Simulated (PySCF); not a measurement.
# One shape, several levels: singlet [SiHCl2]+

Aim: a comparison of 4 runs (B3LYP/STO-3G, M06-2X/STO-3G, PBE/STO-3G, CCSDTQ/STO-3G) of singlet [SiHCl2]+. 

The calculation is run with PySCF 2.14.0.

2 further runs of the same task are left out: 2 set aside as unsound or not needed.

**1. The molecule**

The species is [SiHCl2]+ (4 atoms), meant as a singlet with charge +1. SMILES of the parent species: `Cl[SiH]Cl`. Geometry: relaxed at PBE0-D4/def2-TZVP. That shape belongs to the parent species and isn't relaxed for this state.

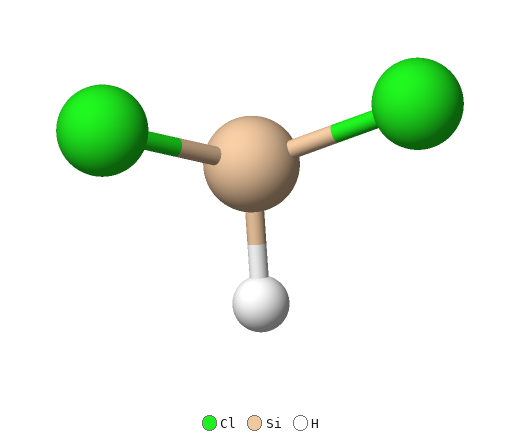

Viewed from a chosen angle; chlorine green, silicon light orange, hydrogen white.

**2. The energy at B3LYP/STO-3G (run 1)**

Input file calc.py:

```python
from pyscf import gto, dft

mol = gto.Mole()
mol.atom = 'Cl -1.646600 0.177800 0.889400; Si 0.187600 -0.414200 0.200000; Cl 0.250900 -0.281300 -1.841700; H 1.208200 0.517700 0.752400'
mol.basis = 'sto-3g'
mol.charge = 1
mol.max_memory = 1860
mol.verbose = 4
mol.build()

mf = dft.RKS(mol, xc='b3lyp')
mf.grids.level = 5
mf.conv_tol = 1e-10
mf.kernel()
if not mf.converged:
    mf = mf.newton().run(mf.mo_coeff, mf.mo_occ)

etot = mf.e_tot
print('Final energy', etot)
```

Launch:

```sh
$ OMP_NUM_THREADS=1 python calc.py
```

Output:

```text
PySCF version 2.14.0

[... 70 lines left out ...]
converged SCF energy = -1196.86203454051
Final energy -1196.862034540507
```

Wall time 4.2 s (1 thread of Arm Neoverse V1, shared host); peak memory 0.23 GiB.

**3. A single-point energy at M06-2X/STO-3G (run 2)**

Input file mol.xyz:

```xyz
4
Cl2HSi
Cl    -1.646600     0.177800     0.889400
Si     0.187600    -0.414200     0.200000
Cl     0.250900    -0.281300    -1.841700
H      1.208200     0.517700     0.752400
```

Input file job.py:

```python
from pyscf import gto, dft

mol = gto.Mole()
mol.atom = 'mol.xyz'
mol.charge = 1
mol.basis = 'sto-3g'
mol.max_memory = 1860
mol.verbose = 4
mol.build()

mf = dft.RKS(mol, xc='m06-2x')
mf.conv_tol = 1e-10
mf.grids.level = 5
mf.kernel()
if not mf.converged:
    mf = mf.newton().run(mf.mo_coeff, mf.mo_occ)

energy = mf.e_tot
print('E = %.10f Eh' % energy)
```

Launch:

```sh
$ OMP_NUM_THREADS=1 python job.py
```

Output:

```text
PySCF version 2.14.0

[... 73 lines left out ...]
converged SCF energy = -1196.91496133025
E = -1196.9149613302 Eh
```

Wall time 6 s (1 thread of Arm Neoverse V1, shared host); peak memory 0.24 GiB.

Run 3 isn't shown in full; the table further down has it.

**4. A single-point energy at CCSDTQ/STO-3G (run 4)**

Input file input.py:

```python
from pyscf import gto, scf, cc

molecule = gto.Mole()
molecule.atom = '''
Cl    -3.111623     0.335993     1.680722
Si     0.354513    -0.782725     0.377945
Cl     0.474132    -0.531580    -3.480309
H      2.283167     0.978311     1.421830
'''
molecule.verbose = 3
molecule.basis = 'sto-3g'
molecule.charge = 1
molecule.max_memory = 1860
molecule.unit = 'bohr'
molecule.build()

calc0 = scf.RHF(molecule)
calc0.conv_tol = 1e-10
calc0.kernel()
if not calc0.converged:
    calc0 = calc0.newton().run(calc0.mo_coeff, calc0.mo_occ)

mycc = cc.CCSDTQ(calc0, frozen=15)
mycc.kernel()
e_tot = mycc.e_tot
print('Final energy', e_tot)
```

Launch:

```sh
$ OMP_NUM_THREADS=1 python input.py
```

Output:

```text
converged SCF energy = -1195.12242534211
_make_eris_incore_RCCSDTQ
RCCSDTQ converged
E(RCCSDTQ) = -1195.209064761965   E_corr = -0.08663941985897597
E_corr(same-spin) = -0.0124261380496519
E_corr(oppo-spin) = -0.0742132818093241
Final energy -1195.209064761965
```

It took 32 s on 1 thread of Arm Neoverse V1, shared host; peak memory 0.13 GiB.

**5. Overview of the runs**

```csv
run,level,integration grid,frozen core orbitals,energy (Eh),HOMO energy (eV),LUMO energy (eV),HOMO–LUMO gap (eV),wall time
1,B3LYP/STO-3G,5,–,-1196.862035,-14.35,-10.54,3.81,4.2 s
2,M06-2X/STO-3G,5,–,-1196.914961,-15.91,-9.61,6.30,6 s
3,PBE/STO-3G,5,–,-1196.312825,-13.20,-11.04,2.16,4.5 s
4,CCSDTQ/STO-3G,–,15,-1195.209065,-17.88,-6.91,10.97,32 s
```

**6. What came out**

| quantity | value |
| --- | --- |
| run 4: total energy | -1195.20906 Eh |
| run 4: HOMO energy (Hartree–Fock orbitals) | -17.88 eV |
| run 4: LUMO energy (Hartree–Fock orbitals) | -6.91 eV |
| run 4: HOMO–LUMO gap (Hartree–Fock orbitals) | 10.97 eV |
| run 4: correlation energy (15 core orbitals frozen) | -86.6 mEh |
| run 4: T1 diagnostic | 0.024 |

What this shows: Over runs 1, 2, 3 the HOMO–LUMO gap runs from 2.16 eV (PBE/STO-3G) to 6.30 eV (M06-2X/STO-3G). Totals of different functionals can't be ranked against each other. In runs 1, 2, 3, 4 the basis is minimal, so the values are rough. All runs together took 46 s, the longest 32 s.
